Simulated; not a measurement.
## Geometry relaxation of C5H6S (charge +1)

- system: C5H6S, charge +1, multiplicity 2
- method: HF/STO-3G, UHF

The geometry was optimised with HF/STO-3G. Figures and captions count atoms from 1; the log counts them from 0 in places.

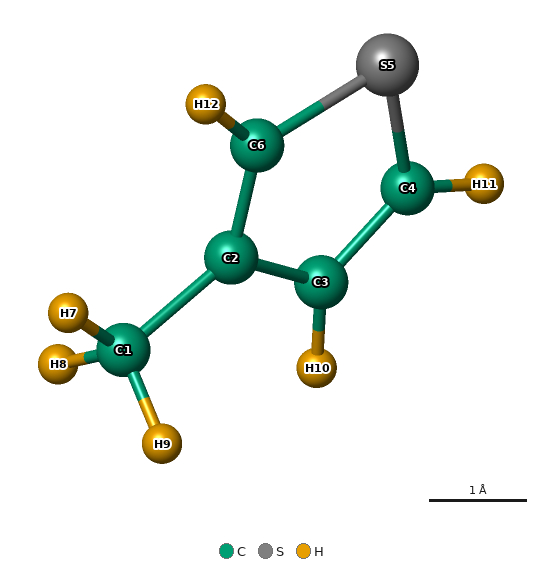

**Figure 1.** The structure as given in the input (ball-and-stick view, seen at a tilt; atoms are numbered from 1 in the order of the input). Bond lengths as drawn: C–C 1.33 to 1.52 Å, C–H 1.08 to 1.09 Å and C–S 1.73 Å.

**Input file**
```yaml
crystal:
  periodic: [false, false, false]
  atoms:
    - {symbol: C, position_ang: [-0.566236, -0.595373, 1.543973]}
    - {symbol: C, position_ang: [-0.172125, 0.050762, 0.225168]}
    - {symbol: C, position_ang: [0.788425, -0.549653, -0.697765]}
    - {symbol: C, position_ang: [0.979993, 0.191777, -1.788819]}
    - {symbol: S, position_ang: [0.034962, 1.642756, -1.786868]}
    - {symbol: C, position_ang: [-0.635310, 1.212018, -0.247888]}
    - {symbol: H, position_ang: [-1.291658, 0.016480, 2.071001]}
    - {symbol: H, position_ang: [-1.003643, -1.577473, 1.377717]}
    - {symbol: H, position_ang: [0.302556, -0.724844, 2.185800]}
    - {symbol: H, position_ang: [1.279072, -1.491733, -0.500032]}
    - {symbol: H, position_ang: [1.636559, -0.033002, -2.615216]}
    - {symbol: H, position_ang: [-1.352623, 1.858287, 0.232919]}
basis:
  gaussian: {orbitals: STO-3G}
total_charge: 1
magnetization: {spin_polarized: true, initial_magnetization: 1}
hamiltonian: {xc: hf}
relax: {}
```

Machine: 1 thread of Arm Neoverse V2, 24 GiB of memory available, shared host.

Launched with:
```bash
dft run job.yaml --threads 1 --pin off --max-ram 3480MiB --events-out events.jsonl --progress --plain --runs-dir runs
```

**Log**
```
The last accepted step is kept in runs//last_step.txt (removed where the run ends without a failure and the disk answers)
Functional definition: HF
  name "HF"
  exchange = exact_x
  correlation = 0
591 factors; integrals over basis functions are off by at most 1.7e-5 eV
mean field evaluation 1: about -15874.8765 eV, gradient 1.4e1 eV
mean field evaluation 2: about -15875.0449 eV, gradient 1.4e1 eV
mean field evaluation 4: about -15876.6752 eV, gradient 2.2e0 eV
mean field evaluation 8: about -15876.8457 eV, gradient 2.7e-1 eV
mean field evaluation 16: about -15876.8561 eV, gradient 2.3e-5 eV
mean field evaluation 32: about -15876.5763 eV, gradient 9.7e-1 eV
mean field evaluation 64: about -15876.9334 eV, gradient 1.2e0 eV
mean field evaluation 96: about -15876.8677 eV, gradient 2.1e-1 eV
mean field -15877.04288283 eV, -583.4705640980 hartree, gradient 1.1e-5 eV, S^2 1.108371; 3 other end points of the search recorded, 0 dependent functions left out
the calculation of the forces begins
reference -15877.04288283 eV, -583.4705640980 hartree; 26, 25 occupied and 14, 15 virtual orbitals, 591 factors
relax step   1: F+E_penalty+E_count = -15877.04288283 eV  Δ(F+E_penalty+E_count) = +0.000e0 eV  max|allowed force component| = 2.453e0 eV/Å  Δτ_max = 0.0000 Å  (246 SCF iters, accepted)
these checks for a lower state are left out or cut short: starts, cluster_reference, orbital_swaps, neighbouring_geometries, increment
591 factors; integrals over basis functions are off by at most 1.6e-5 eV
mean field -15877.23396989 eV, -583.4775864176 hartree, gradient 2.4e-5 eV, S^2 1.191394; 1 other end points of the search recorded, 0 dependent functions left out
the calculation of the forces begins
reference -15877.23396989 eV, -583.4775864176 hartree; 26, 25 occupied and 14, 15 virtual orbitals, 591 factors
relax step   2: F+E_penalty+E_count = -15877.23396989 eV  Δ(F+E_penalty+E_count) = -1.911e-1 eV  max|allowed force component| = 5.628e-1 eV/Å  Δτ_max = 0.0496 Å  (92 SCF iters, accepted)
these checks for a lower state are left out or cut short: starts, cluster_reference, orbital_swaps, neighbouring_geometries, increment
591 factors; integrals over basis functions are off by at most 1.5e-5 eV
mean field -15877.24873148 eV, -583.4781288961 hartree, gradient 2.2e-5 eV, S^2 1.229288; 1 other end points of the search recorded, 0 dependent functions left out
the calculation of the forces begins
reference -15877.24873148 eV, -583.4781288961 hartree; 26, 25 occupied and 14, 15 virtual orbitals, 591 factors
relax step   3: F+E_penalty+E_count = -15877.24873148 eV  Δ(F+E_penalty+E_count) = -1.476e-2 eV  max|allowed force component| = 4.588e-2 eV/Å  Δτ_max = 0.0252 Å  (83 SCF iters, accepted)
these checks for a lower state are left out or cut short: starts, cluster_reference, orbital_swaps, neighbouring_geometries, increment
591 factors; integrals over basis functions are off by at most 1.5e-5 eV
mean field evaluation 128: about -15877.0981 eV, gradient 3.9e-4 eV
mean field -15877.24909652 eV, -583.4781423111 hartree, gradient 2.3e-5 eV, S^2 1.231040; 1 other end points of the search recorded, 0 dependent functions left out
the calculation of the forces begins
reference -15877.24909652 eV, -583.4781423111 hartree; 26, 25 occupied and 14, 15 virtual orbitals, 591 factors
relax step   4: F+E_penalty+E_count = -15877.24909652 eV  Δ(F+E_penalty+E_count) = -3.650e-4 eV  max|allowed force component| = 2.996e-2 eV/Å  Δτ_max = 0.0049 Å  (87 SCF iters, accepted)
these checks for a lower state are left out or cut short: starts, cluster_reference, orbital_swaps, neighbouring_geometries, increment
591 factors; integrals over basis functions are off by at most 1.5e-5 eV
mean field -15877.24914928 eV, -583.4781442499 hartree, gradient 2.3e-5 eV, S^2 1.230378; 1 other end points of the search recorded, 0 dependent functions left out
the calculation of the forces begins
reference -15877.24914928 eV, -583.4781442499 hartree; 26, 25 occupied and 14, 15 virtual orbitals, 591 factors
relax step   5: F+E_penalty+E_count = -15877.24914928 eV  Δ(F+E_penalty+E_count) = -5.276e-5 eV  max|allowed force component| = 1.362e-2 eV/Å  Δτ_max = 0.0023 Å  (87 SCF iters, accepted)
these checks for a lower state are left out or cut short: starts, cluster_reference, orbital_swaps, neighbouring_geometries, increment
591 factors; integrals over basis functions are off by at most 1.5e-5 eV
mean field evaluation 160: about -15877.2492 eV, gradient 2.2e-5 eV
mean field -15877.24915415 eV, -583.4781444289 hartree, gradient 2.3e-5 eV, S^2 1.229981; 1 other end points of the search recorded, 0 dependent functions left out
the calculation of the forces begins
reference -15877.24915415 eV, -583.4781444289 hartree; 26, 25 occupied and 14, 15 virtual orbitals, 591 factors
relax step   6: F+E_penalty+E_count = -15877.24915415 eV  Δ(F+E_penalty+E_count) = -4.869e-6 eV  max|allowed force component| = 3.491e-3 eV/Å  Δτ_max = 0.0006 Å  (87 SCF iters, accepted)
591 factors; integrals over basis functions are off by at most 1.5e-5 eV
mean field evaluation 192: about -15876.8574 eV, gradient 1.7e-1 eV
```

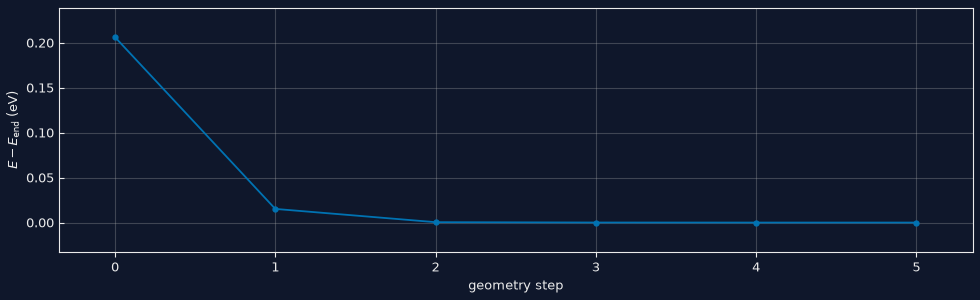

**Figure 2.** Progress of the relaxation, step by step (the first geometry is step 0 here and step 1 in the log).

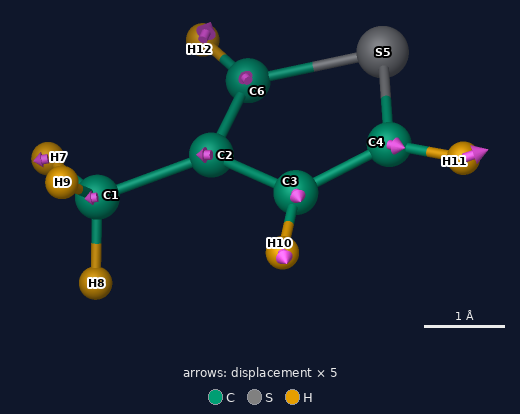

**Figure 3.** The starting structure with the displacements as pink arrows, magnified 5 times (ball-and-stick view, seen at a tilt). The two geometries are laid on each other by the best rigid fit. The largest move after the best rigid fit is that of H11, 0.067 Å. Largest moves by element: H 0.067 Å, C 0.048 Å, S 0.009 Å. Among the contacts that change: C2–C3 1.461 → 1.534 Å, C3–C4 1.333 → 1.365 Å, C2–C6 1.337 → 1.366 Å, C4–S5 1.732 → 1.752 Å. Among the angles that change: C4–S5–C6 90.2° → 93.1°, C3–C4–H11 126.8° → 129.2°, C2–C6–H12 126.4° → 128.4°. After 5 geometry steps the energy has fallen by 0.206 eV. Largest force component: 2.5 eV/Å at the start, 0.0035 eV/Å at the end. (Atoms are counted from 1 in the order of the input.)

```
mean field -15877.24915415 eV, -583.4781444289 hartree, gradient 2.2e-5 eV, S^2 1.229981; 3 other end points of the search recorded, 0 dependent functions left out
the calculation of the forces begins
reference -15877.24915415 eV, -583.4781444289 hartree; 26, 25 occupied and 14, 15 virtual orbitals, 591 factors
Total energy: -15877.24915415 eV, -583.4781444289 hartree
Atom 0 at    -0.581430    -0.600552     1.574020 Å, force     0.000779     0.000082    -0.001069 eV/Å
Atom 1 at    -0.194277     0.051583     0.260182 Å, force    -0.002452     0.003490     0.000257 eV/Å
Atom 2 at     0.814400    -0.580166    -0.707295 Å, force     0.002541    -0.002865    -0.001805 eV/Å
Atom 3 at     1.009954     0.179857    -1.824702 Å, force    -0.000887     0.000790     0.001332 eV/Å
Atom 4 at     0.036277     1.635656    -1.781971 Å, force    -0.000860    -0.000285     0.001647 eV/Å
Atom 5 at    -0.660945     1.237176    -0.233330 Å, force     0.000126     0.000805    -0.000553 eV/Å
Atom 6 at    -1.306595     0.008339     2.105400 Å, force    -0.000261     0.000311    -0.000030 eV/Å
Atom 7 at    -1.008718    -1.584190     1.383099 Å, force    -0.000033    -0.000346     0.000363 eV/Å
Atom 8 at     0.304484    -0.728516     2.194796 Å, force     0.000106    -0.000416     0.000243 eV/Å
Atom 9 at     1.308110    -1.527801    -0.508315 Å, force    -0.000099     0.000441    -0.000086 eV/Å
Atom 10 at     1.655542    -0.006233    -2.673794 Å, force     0.000035    -0.000592     0.000268 eV/Å
Atom 11 at    -1.376830     1.914848     0.211901 Å, force     0.001004    -0.001415    -0.000565 eV/Å
Dipole moment:     0.085384     0.144511    -0.290424 e Å
```

**Trajectory as extended XYZ (Å, eV, eV/Å), 6 frames, from step=1 to step=6**
```
12
Properties=species:S:1:pos:R:3:forces:R:3 step=1 energy=-15877.04288
C    -0.5662   -0.5954    1.5440   -0.1846   0.0994   0.1926
C    -0.1721    0.0508    0.2252   -1.3300  -0.2844   2.4535
C     0.7884   -0.5497   -0.6978    1.3849  -1.7414  -0.4081
C     0.9800    0.1918   -1.7888    1.1911  -0.0260  -1.9015
S     0.0350    1.6428   -1.7869   -0.1634   0.3264  -0.0790
C    -0.6353    1.2120   -0.2479   -1.2269   1.5424   0.3619
H    -1.2917    0.0165    2.0710   -0.0106   0.0691  -0.0553
H    -1.0036   -1.5775    1.3777    0.0272  -0.0540  -0.1854
H     0.3026   -0.7248    2.1858    0.1631   0.0346  -0.1015
H     1.2791   -1.4917   -0.5000    0.1679  -0.2434  -0.0154
H     1.6366   -0.0330   -2.6152    0.0366   0.1083  -0.1732
H    -1.3526    1.8583    0.2329   -0.0553   0.1690  -0.0886
12
Properties=species:S:1:pos:R:3:forces:R:3 step=2 energy=-15877.23397
C    -0.5808   -0.5931    1.5651    0.0822  -0.1188  -0.0075
C    -0.1891    0.0525    0.2507   -0.2809  -0.1026   0.5628
C     0.8092   -0.5709   -0.7090    0.2759  -0.5245   0.1057
C     1.0074    0.1794   -1.8202    0.1231   0.0391  -0.2402
S     0.0359    1.6288   -1.7738   -0.1110   0.3923  -0.2337
C    -0.6615    1.2323   -0.2268   -0.0276   0.1547  -0.1183
H    -1.3064    0.0175    2.0941    0.0111  -0.0062  -0.0114
H    -1.0068   -1.5774    1.3718   -0.0010   0.0134   0.0468
H     0.3069   -0.7201    2.1843   -0.0416  -0.0133   0.0216
H     1.3046   -1.5175   -0.5141   -0.0005  -0.0389   0.0418
H     1.6590   -0.0260   -2.6589   -0.0203   0.1082  -0.0812
H    -1.3787    1.8945    0.2368   -0.0094   0.0966  -0.0864
12
Properties=species:S:1:pos:R:3:forces:R:3 step=3 energy=-15877.24873
C    -0.5817   -0.5998    1.5737    0.0184  -0.0071  -0.0220
C    -0.1934    0.0511    0.2592   -0.0360   0.0182   0.0394
C     0.8141   -0.5791   -0.7081    0.0356  -0.0283  -0.0274
C     1.0091    0.1816   -1.8252    0.0214  -0.0459   0.0132
S     0.0360    1.6368   -1.7825   -0.0193   0.0071   0.0242
C    -0.6611    1.2370   -0.2327    0.0232  -0.0326  -0.0038
H    -1.3070    0.0113    2.1018   -0.0075  -0.0048   0.0174
H    -1.0090   -1.5839    1.3841   -0.0029   0.0102  -0.0012
H     0.3035   -0.7277    2.1958   -0.0063   0.0078  -0.0033
H     1.3097   -1.5268   -0.5125   -0.0135   0.0109   0.0104
H     1.6570   -0.0112   -2.6710   -0.0136   0.0400  -0.0202
H    -1.3774    1.9107    0.2175    0.0006   0.0245  -0.0268
12
Properties=species:S:1:pos:R:3:forces:R:3 step=4 energy=-15877.24910
C    -0.5819   -0.6002    1.5743    0.0055  -0.0041  -0.0046
C    -0.1940    0.0511    0.2602   -0.0009   0.0113  -0.0104
C     0.8147   -0.5803   -0.7079   -0.0039   0.0148  -0.0097
C     1.0097    0.1808   -1.8253    0.0091  -0.0300   0.0178
S     0.0363    1.6362   -1.7821   -0.0079  -0.0003   0.0121
C    -0.6608    1.2369   -0.2331    0.0063  -0.0113   0.0023
H    -1.3073    0.0091    2.1050    0.0000   0.0010  -0.0009
H    -1.0091   -1.5839    1.3839   -0.0004  -0.0006   0.0006
H     0.3037   -0.7278    2.1956    0.0001  -0.0004   0.0008
H     1.3094   -1.5278   -0.5108   -0.0041  -0.0001   0.0067
H     1.6561   -0.0077   -2.6733   -0.0062   0.0150  -0.0057
H    -1.3769    1.9135    0.2135    0.0025   0.0047  -0.0090
12
Properties=species:S:1:pos:R:3:forces:R:3 step=5 energy=-15877.24915
C    -0.5814   -0.6006    1.5741   -0.0035   0.0033   0.0026
C    -0.1944    0.0516    0.2603    0.0063  -0.0038  -0.0060
C     0.8144   -0.5804   -0.7074   -0.0036   0.0118  -0.0050
C     1.0099    0.1802   -1.8247    0.0032  -0.0136   0.0068
S     0.0362    1.6356   -1.7820   -0.0018   0.0049   0.0002
C    -0.6609    1.2372   -0.2332   -0.0005  -0.0015   0.0004
H    -1.3067    0.0084    2.1051    0.0005  -0.0017   0.0010
H    -1.0087   -1.5843    1.3834    0.0002  -0.0002  -0.0009
H     0.3043   -0.7283    2.1951    0.0007  -0.0001  -0.0005
H     1.3083   -1.5280   -0.5089   -0.0008  -0.0005   0.0019
H     1.6556   -0.0063   -2.6737   -0.0011   0.0022  -0.0008
H    -1.3767    1.9149    0.2119    0.0003  -0.0008   0.0003
12
Properties=species:S:1:pos:R:3:forces:R:3 step=6 energy=-15877.24915
C    -0.5814   -0.6006    1.5740    0.0008   0.0001  -0.0011
C    -0.1943    0.0516    0.2602   -0.0025   0.0035   0.0003
C     0.8144   -0.5802   -0.7073    0.0025  -0.0029  -0.0018
C     1.0100    0.1799   -1.8247   -0.0009   0.0008   0.0013
S     0.0363    1.6357   -1.7820   -0.0009  -0.0003   0.0016
C    -0.6609    1.2372   -0.2333    0.0001   0.0008  -0.0006
H    -1.3066    0.0083    2.1054   -0.0003   0.0003   0.0000
H    -1.0087   -1.5842    1.3831    0.0000  -0.0003   0.0004
H     0.3045   -0.7285    2.1948    0.0001  -0.0004   0.0002
H     1.3081   -1.5278   -0.5083   -0.0001   0.0004  -0.0001
H     1.6555   -0.0062   -2.6738    0.0000  -0.0006   0.0003
H    -1.3768    1.9148    0.2119    0.0010  -0.0014  -0.0006
```

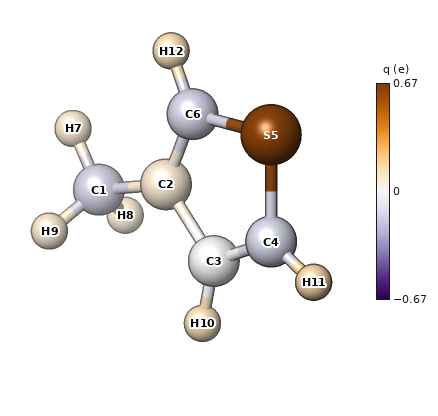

**Figure 4.** Mulliken charges, as the colour of each atom (ball-and-stick view, seen at a tilt; atoms are numbered from 1 in the order of the input). By element: C −0.19 to +0.08, S +0.64 and H +0.11 to +0.15 e.

**Summary**

| quantity | value |
| --- | --- |
| outcome | converged |
| total energy | −583.478144 hartree |
| basis functions | 40 |
| largest force | 0.004 eV/Å |
| ⟨S²⟩ | 1.230 |
| SCF solution under orbital rotations | stable |
| wall time | 11 s |
| peak memory | 0.11 GiB |

**Notes**

⟨S²⟩ is 1.23 against 0.75 for a pure state: the solution is spin-contaminated.
